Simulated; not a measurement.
**Pb on Cu(110), ontop start, 2x2 cell: work function, bands and core levels**

Wanted: core-level shifts and unfolded surface bands for Pb on Cu(110), ontop start, 2x2 cell. Spin–orbit coupling is left out of the bands throughout.

Method: DFT, PBE, plane-wave PAW, scalar-relativistic; PAW set soft_1.

### Step 1. Set-up

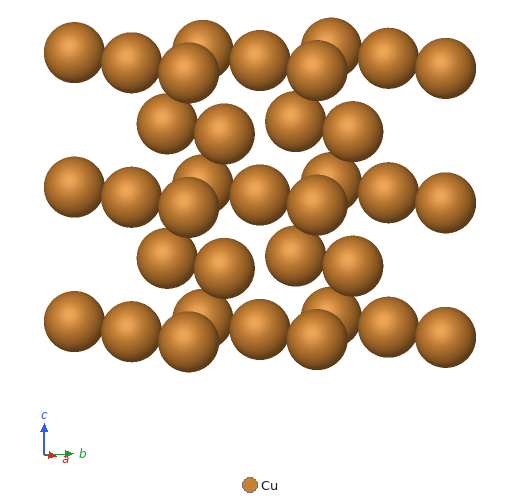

The cell as given, from the side, with the c axis up (copper orange). 2×2×1 cells are drawn. Some periodic images of atoms are drawn too.

The cell holds 5 atoms: 5 Cu. Its edges and angles: a = 3.630 Å, b = 2.567 Å, c = 20.134 Å, α = 90.0°, β = 90.0°, γ = 90.0°. It derives from Cu. Vacuum lies along c.

### Step 2. The clean face

The clean face is the reference for what the added atoms change.

input.yaml reads:

```yaml
crystal:
  lattice:
    - [3.63, 0.0, 0.0]
    - [0.0, 2.5667976157, 0.0]
    - [0.0, 0.0, 20.1335952314]
  atoms:
    - { symbol: Cu, position: [0.0, 0.0, 0.627488289] }
    - { symbol: Cu, position: [0.5, 0.5, 0.563744145] }
    - { symbol: Cu, position: [0.0, 0.0, 0.5] }
    - { symbol: Cu, position: [0.5, 0.5, 0.436255855] }
    - { symbol: Cu, position: [0.0, 0.0, 0.372511711] }
kpoints:
  mp_grid: { grid: [12, 16, 1] }
scf:
  occupations: { method: fermi_dirac, width: 0.05 }
  n_extra_bands: 12
hamiltonian:
  xc: pbe
  pseudopotentials: { kind: paw, paw: { folder: soft_1 } }
output:
  forces: true
  write_potential: true
  volumetric_format: []
  dos:
    projected: true
    de: 0.05
    e_range: [-30, 12]
    method: { smearing: { sigma: 0.1, scheme: gaussian } }
efield:
  axis: 3
  dipole_correction: true
relax:
  f_tol: 0.03
  max_steps: 50
  constraints: [{ sites: [2, 3, 4] }]
```

Started as:

```sh
$ dft run input.yaml --threads 8 --pin off --max-ram 40960MiB --backend cuda --events-out ev --progress --plain --runs-dir out
```

Numbers of over 12 decimals in the logs are rounded to 6 here.

The log of the run:

```text
The last accepted step is kept in <dir> (removed where the run ends without a failure and the disk answers)
scf.n_extra_bands = 12 over 48 filled bands (N_el = 95.0): the run solves 60 bands
Engine: dft, aarch64-unknown-linux-gnu
Pseudopotentials: kind: paw
Pseudopotential: Cu, paw, valence charge 19, recommended cutoff 420 eV (normal), soft_1/Cu.paw
Functional definition: PBE
  parameter kappa = 0.804
  parameter beta = 0.066725
  exchange = pbe_x(kappa = kappa, mu = beta*pi^2/3)
  correlation = pbe_c(beta = beta)
[...]
Crystal: 5 atoms, lattice volume = 187.594 Å³
Basis set: ecut = 420 eV, 3695 PW (Γ), exchange–correlation on 50×36×270 points (8 copies of the dense FFT grid, shifted against one another)
Bands: 60, of which v1, the nominal top of the filled ones, is band 48 counted from 1 (47 counted from 0)
Symmetry: 4 space group operations
k-points: 63 of 192
Non-local potential: Cu, projectors of the file, l = 0: 3, l = 1: 2, l = 2: 3, l = 3: 1
PAW form: soft (Blöchl's): semilocal exchange-correlation on the pseudo side does not see the compensation charge
PAW one-centre angular grid: Cu, 590 points (default); XC on 64 Gauss nodes
Initial density: superposition of atomic densities (neutral atoms: chi_scale 0, normalization atom)
Initial wavefunctions: pseudopotential atomic-orbital guess
[...]
Functional: x = pbe(κ = 0.804, μ = 0.219515), c = pbe(β = 0.066725)
SCF iter   1: F=—  HF=-33127.825492 eV  |F-HF|=—  |Δ(HF+E_count)|=         —  Δρ=1.35e-1  dr2=2.11e1  ethr=3.10e-3  p=0.000 e·Å  D=3.31e-13 V/Å  ΔV_dip=-0.00 eV  dr2_dipole=3.85e-9  V_vac-E_F(+/−)=4.33/4.33 eV  ⟨swp⟩=9.3  Hψ=17376  notcnv=0  defer=54
efield: sawtooth ramp at fractional position 0.9500 (placed from the atoms, in the widest stretch of the axis that holds none; the zero of the levels goes with the place), width 0.1000; the density the first Hamiltonian is built on has a dipole p = 0.000 e·Å; the dipole correction subtracts the counter field D = 3.31e-13 V/Å, which shifts the + side's vacuum level by -0.00 eV against the − side's; the planar-averaged density in the ramp window peaks in size at 1.6e-5 e/Å³
preconditioner: auto → LDOS  [metal: Δε(μ)=0.025 eV  Ē_g=7.973 eV  σ=0.050 eV  W_gap=0.12  n_scr=36 (ndim 8)  ℏωp=20.1 eV  f_vac=0.615  D(μ)=1.93/eV (n_scr^D=8)  β→1.0]
SCF iter   2: F=—  HF=-33151.650216 eV  |F-HF|=—  |Δ(HF+E_count)|=    2.38e1  Δρ=2.82e-1  dr2=8.10e1  ethr=3.10e-3  p=0.000 e·Å  D=4.76e-6 V/Å  ΔV_dip=-0.00 eV  dr2_dipole=8.54e-8  V_vac-E_F(+/−)=3.31/3.31 eV  ⟨swp⟩=4.2  Hψ=11562  notcnv=0  defer=63  recentre
[...]
SCF iter  10: F=-33124.052454 eV  HF=-33124.052454 eV  |F-HF|=6.64e-9  |Δ(HF+E_count)|=   2.67e-6  Δρ=2.73e-5  dr2=1.09e-6  ethr=2.37e-8  p=-0.000 e·Å  D=-6.03e-7 V/Å  ΔV_dip=0.00 eV  dr2_dipole=1.08e-11  V_vac-E_F(+/−)=4.34/4.34 eV  ⟨swp⟩=17.3  Hψ=35940  notcnv=0
SCF 1 converged in 10 iterations: F = -33124.052454 eV  dr2 = 1.09e-6
  greatest PAW one-centre occupation: 1.000 electrons in one spin orbital (limit 2), on the Cu atom at site 4 (counted from 0), in its partial waves of l = 0
relax step   1: F+E_penalty+E_count = -33124.05245387 eV  Δ(F+E_penalty+E_count) = +0.000e0 eV  max|allowed force component| = 4.149e-1 eV/Å  Δτ_max = 0.0000 Å  (10 SCF iters, dr2 threshold 2.25e-5 eV, accepted)
[...]
iter 1 solved again at ethr=6.84e-6 eV; its pass at ethr=3.10e-3 eV (dr2=6.50e-3 eV) is discarded
SCF iter   1: F=—  HF=-33124.069344 eV  |F-HF|=—  |Δ(HF+E_count)|=         —  Δρ=2.52e-3  dr2=6.15e-3  ethr=6.84e-6  p=-0.000 e·Å  D=-2.80e-7 V/Å  ΔV_dip=0.00 eV  dr2_dipole=1.87e-5  V_vac-E_F(+/−)=4.34/4.34 eV  ⟨swp⟩=2.1  Hψ=11702  notcnv=0  defer=315
efield: sawtooth ramp at fractional position 0.9500 (handed on by an earlier solve), width 0.1000; the density the first Hamiltonian is built on has a dipole p = -0.000 e·Å; the dipole correction subtracts the counter field D = -2.80e-7 V/Å, which shifts the + side's vacuum level by +0.00 eV against the − side's; the planar-averaged density in the ramp window peaks in size at 2.3e-5 e/Å³
preconditioner: auto → LDOS  [metal: Δε(μ)=0.009 eV  Ē_g=8.633 eV  σ=0.050 eV  W_gap=0.04  n_scr=36 (ndim 8)  ℏωp=20.1 eV  f_vac=0.617  D(μ)=2.20/eV (n_scr^D=8)  β→1.0]
[...]
SCF 2 converged in 6 iterations: F = -33124.068048 eV  dr2 = 1.23e-6
[...]
relax step   2: F+E_penalty+E_count = -33124.06804817 eV  Δ(F+E_penalty+E_count) = -1.559e-2 eV  max|allowed force component| = 2.619e-1 eV/Å  Δτ_max = 0.0352 Å  (6 SCF iters, dr2 threshold 1.08e-5 eV, accepted)
[...]
SCF 3 converged in 8 iterations: F = -33124.078587 eV  dr2 = 1.86e-6
relax step   3: F+E_penalty+E_count = -33124.07858684 eV  Δ(F+E_penalty+E_count) = -1.054e-2 eV  max|allowed force component| = 1.576e-2 eV/Å  Δτ_max = 0.0498 Å  (8 SCF iters, dr2 threshold 4.29e-6 eV, accepted)
[...]
SCF 4 converged in 4 iterations: F = -33124.078589 eV  dr2 = 5.35e-8
relax step   4: F+E_penalty+E_count = -33124.07858878 eV  Δ(F+E_penalty+E_count) = -1.937e-6 eV  max|allowed force component| = 1.533e-2 eV/Å  Δτ_max = 0.0000 Å  (4 SCF iters, accepted)
[...]
SCF converged after 4 iterations
Free energy (F): -33124.078589 eV
Harris-Foulkes:  -33124.078589 eV  (|F-HF|=5.32e-9)
Internal energy: -33124.061593 eV  (E = F + TS)
E sigma→0 (E₀):  -33124.070091 eV
Entropy (-TS):   -0.016996 eV (-3.399 meV/atom)
Fermi energy:    2.187792 eV
Dipole field:    D = -0.001943 V/Å  (p = -0.002014 e·Å, saw-weighted, corrected)
Work function:   Φ+ = 4.3863 eV   Φ− = 4.3471 eV
Levels:          The Fermi level and band energies are counted from a zero that moves with the ramp; work functions are not
--- Per-component energies (eV) ---
  E_band       = -3154.382106
  E_kinetic    = 1304.810447
  E_local      = -162184.276362  (includes V_loc(G=0)·N_el)
  E_nonlocal   = 4464.694619
  E_hartree    = 78714.385320
  E_xc         = -339.806098
  E_vxc        = -438.330836  (∫ρ·V_xc dr)
  E_paw        = -9087.330587  (= ΣΔE_a)
  E_vpaw       = -3730.075441  (= ΣTr[D̂ρ^β])
  E_aug_tail   = 0.004822  (compensation charges beyond the density's cutoff)
  E_efield     = 0.000002  (sawtooth field / dipole correction)
  E_vefield    = -0.001497  (∫n·V_field dr)
  E_ewald      = 54003.456245
  E_smearing   = -0.016996  (= −TS)
  E_closure    = -0.000000  (closes the sum)
  Σ components = -33124.078589   (vs F -33124.078589, Δ=0.00e0)
--- Forces (eV/Å), atoms counted from 1 ---
  atom   1  Cu     0.00000000     0.00000000     0.01532797
  atom   2  Cu     0.00000000     0.00000000     0.00066124
  atom   3  Cu     0.00000000     0.00000000    -0.11633433
  atom   4  Cu     0.00000000     0.00000000    -0.32863638
  atom   5  Cu     0.00000000     0.00000000     0.42903469
  max |Σ_I F_I| component: 5.32e-5 eV/Å
--- Band table (eV; the first three rows and the last of 63) ---
  k-point 0: bands = [... 44 lower, 0.6844, 0.7630, 0.8547, 1.0153, 2.7515, 4.8683, 5.2465, 6.5717, ... 8 higher]
  k-point 1: bands = [... 44 lower, 0.6661, 0.7824, 0.8040, 1.0602, 2.8446, 5.0541, 5.3358, 6.6596, ... 8 higher]
  k-point 2: bands = [... 44 lower, 0.6296, 0.6740, 0.8293, 1.1831, 3.1148, 5.5687, 5.5990, 6.9217, ... 8 higher]
  k-point 62: bands = [... 44 lower, 0.8976, 2.4191, 2.6410, 4.8004, 5.2436, 6.1334, 6.2637, 6.8772, ... 8 higher]
--- Relaxed structure (4 steps of the walk, 4 accepted, 0 SCFs on fresh bases) ---
  F+E_penalty+E_count = -33124.07858878 eV   max|allowed force component| = 1.533e-2 eV/Å
  atoms:
    - { symbol: Cu, position: [0.0, 0.0, 0.623266] }
    - { symbol: Cu, position: [0.5, 0.5, 0.565948] }
    - { symbol: Cu, position: [0.0, 0.0, 0.500000] }
    - { symbol: Cu, position: [0.5, 0.5, 0.436256] }
    - { symbol: Cu, position: [0.0, 0.0, 0.372512] }
```

It took 5 s on 1 × NVIDIA GB200 with 8 threads of Arm Neoverse V2, shared host; peak memory 1.4 GiB.

Step by step:

```csv
step,energy less that of the first step (eV),largest force component (eV/Å)
1,0.0000,0.4149
2,-0.0156,0.2619
3,-0.0261,0.0158
4,-0.0261,0.0153
```

Forces are held to the 4 operations that the run works with; a distortion that breaks them can't arise in this run.

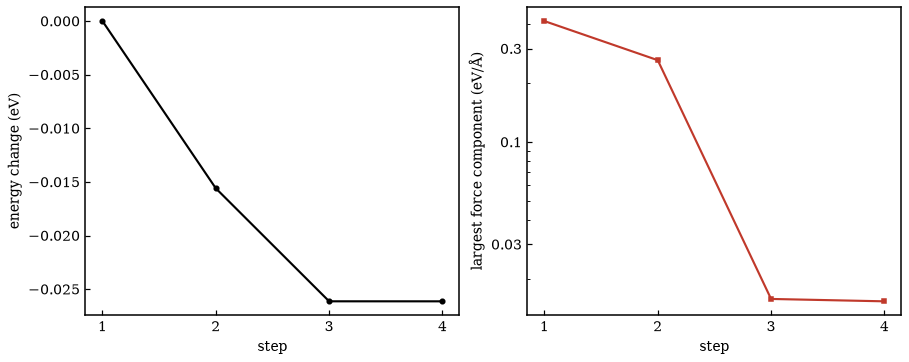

Energy and largest force along the relaxation.

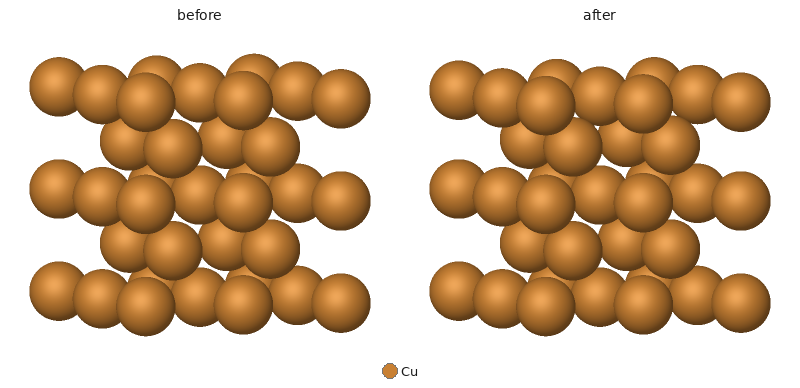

Before and after, at one scale.

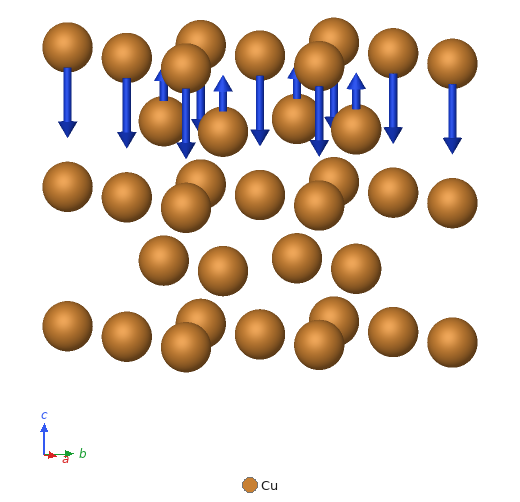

Displacements in the relaxation, exaggerated; the longest in the cell stands for 0.09 Å. 2×2×1 cells are drawn. Some periodic images of atoms are drawn too.

The atoms that moved most (Å):

```csv
atom,dx,dy,dz,length
Cu1,0.000,0.000,-0.085,0.085
Cu2,0.000,0.000,0.044,0.044
```

The relaxed structure:

```xyz
5
Lattice="3.6300 0.0000 0.0000 0.0000 2.5668 0.0000 0.0000 0.0000 20.1336" Properties=species:S:1:pos:R:3
Cu    0.0000    0.0000   12.5486
Cu    1.8150    1.2834   11.3946
Cu    0.0000    0.0000   10.0668
Cu    1.8150    1.2834    8.7834
Cu    0.0000    0.0000    7.5000
```

This step gave:

```
free energy                                    : -33124.0786 eV
energy at zero smearing                        : -33124.0701 eV
smearing term TS                               : 0.01700 eV
Fermi energy                                   : 2.188 eV
symmetry operations                            : 4
zero of energy                                 : Fermi level
share of occupied states in no projected shell : 0.0127 of the occupied states in the window
DOS at the Fermi level                         : 2.159 states/eV/cell
work function, upper face                      : 4.385 eV
work function, lower face                      : 4.348 eV
```

Maxima picked by a test of local sharpness, so broad peaks and shoulders can be missing; peaks within 0.45 eV of a curve's cut are left out. Valence peaks, by row:

```csv
photon energy (eV),binding energy (eV),height (% of the maximum within 13 eV),main shell,its share (%)
21.2,2.65,72.63,Cu 3d,99.8
21.2,1.6,100,Cu 3d,99.91
40.8,2.6,64.85,Cu 3d,99.87
40.8,1.6,100,Cu 3d,99.94
900,2.65,74.63,Cu 3d,99.49
900,1.6,100,Cu 3d,99.73
1487,2.65,75.36,Cu 3d,98.91
1487,1.6,100,Cu 3d,99.41
5415,3.8,45.39,Cu 3d,79.22
5415,2.65,78.82,Cu 3d,90.56
5415,1.6,100,Cu 3d,94.53
5415,0.15,15.76,Cu 4s,77.58
```

The planar mean, electrostatic potential oscillates, so the rows of the table below give means over windows of 1.19 Å about each position, cut where the curve ends. Its maxima inside the range that stand out by 2 % of the span (Å: eV): 8.2: -7.42, 9.4: -7.57, 10.7: -6.79, 11.9: -9.76. Its minima: 7.6: -10.7, 8.8: -11.4, 10.0: -11.4, 11.5: -11.6, 12.5: -11.2.

From the Fermi level. Planar mean, electrostatic potential against z; means over each step:

```csv
z (Å),"planar mean, electrostatic potential (eV)"
0.59,4.36
1.78,4.35
2.97,4.35
4.17,4.34
5.35,4.19
6.54,0.620
7.73,-8.97
8.93,-9.59
10.12,-9.49
11.30,-9.86
12.49,-9.38
13.69,2.07
14.88,4.29
16.06,4.38
17.25,4.39
18.44,4.39
19.63,4.38
```

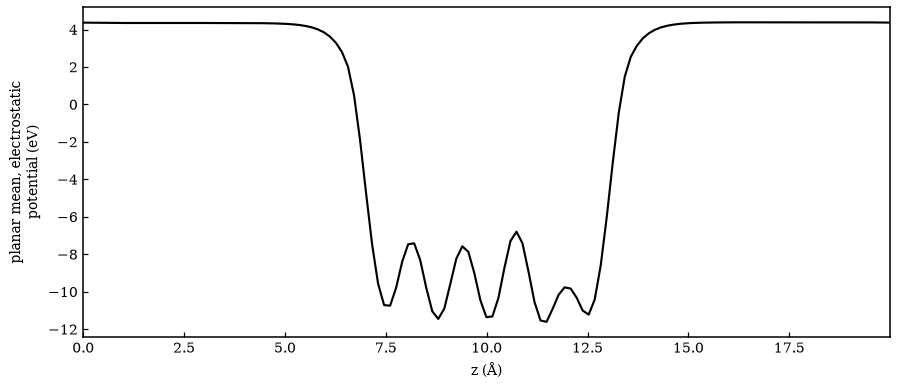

Planar mean, electrostatic potential against z.

Recipe: projected DOS times atomic cross section and asymmetry factor (unpolarised light, 60° from the beam), occupied states only, Fermi edge at 300 K, a Lorentzian width of 0.05 eV growing by 0.05 eV per eV of binding energy, and a resolution of 0.15 eV. Each atom is damped by exp[−depth/(λ cos θ)], θ = 75° from the normal, λ from the universal curve. Curves are cut 10 eV under the photon energy, above any shell that the free atom's threshold puts out of reach, or at the lower edge of the window: 10.2 eV at 21.2 eV, 10.2 eV at 40.8 eV, 10.2 eV at 900 eV, 10.2 eV at 1486.7 eV and 10.2 eV at 5414.7 eV. Matrix elements of the solid and inelastic losses aren't modelled, nor non-dipole terms, which matter above 3 keV.

Share of each shell in the spectrum's area (%), by photon energy:

```csv
shell,21.2 eV,40.8 eV,900 eV,1486.7 eV,5414.7 eV
Cu 4s,0.4,0.4,1.8,3.8,28.3
Cu 3d,99.5,99.6,98.2,96.1,71.4
```

At the Fermi level the DOS is 2.16 states/eV a cell.

(Continued in part 2 of 4.)

[Logs are printed without paths, hosts, clocks, repeated set-up lines and the standing remarks that a program may print on its own settings, such as how far it seeks lower states.]

[Hosts, paths, dates, database ids (printed as entryN), source tags and the programs' standing remarks are cut or masked in the printed files.]

[Maps of the electrostatic potential energy from the program leave out the sawtooth potential of an applied field or a dipole correction, so their vacuum need not be flat; work functions include it.]
